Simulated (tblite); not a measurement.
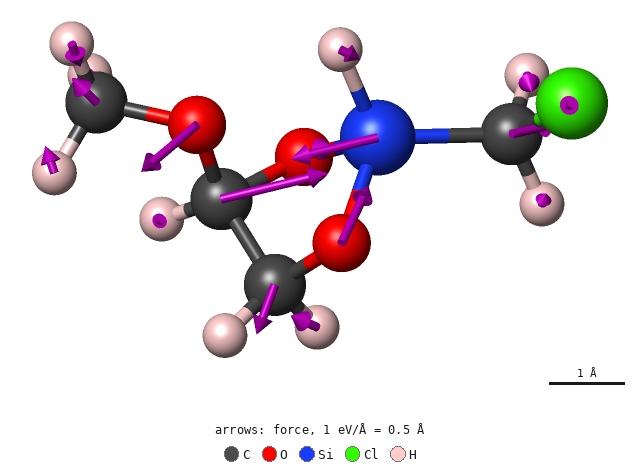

Starting geometry of C$_{4}$H$_{9}$ClO$_{3}$Si with the computed forces as purple arrows. The picture is a ball-and-stick view, seen face on.

Computed with GFN2-xTB geometry optimisation, gas phase (tblite). 

What follows when this structure is relaxed?

Answer. It isn't relaxed: the largest force vector, on a C atom, is 3.01 eV/Å. The final displacements have little in common with the starting forces (cosine between the two patterns 0.26). The atom that moves furthest after the best rigid fit is an H atom (1.48 Å). Largest moves by element: H 1.48 Å, O 0.92 Å, Cl 0.62 Å, C 0.29 Å, Si 0.29 Å. Near-neighbour distances that change, for instance: O–Si 2.441 → 3.169 Å, O–Si 1.749 → 1.644 Å, O–Si 1.722 → 1.633 Å, C–Si 1.834 → 1.894 Å. Bond angles that change, for instance: C–O–Si 96.4° → 109.1°, C–O–Si 101.2° → 111.3°, C–O–C 104.4° → 114.0°. Among other motions, torsion angles change about C–C by about 55°, C–O by about 55°, C–O by about 40°. After 109 geometry steps the energy has fallen by 127.1 kJ/mol.

Cost: the GFN2-xTB geometry optimisation behind this (18 atoms in its input) took 1.9 s on one thread of Intel Xeon at 2.7 GHz, with a peak memory of 0.18 GiB. The host was shared with other jobs.
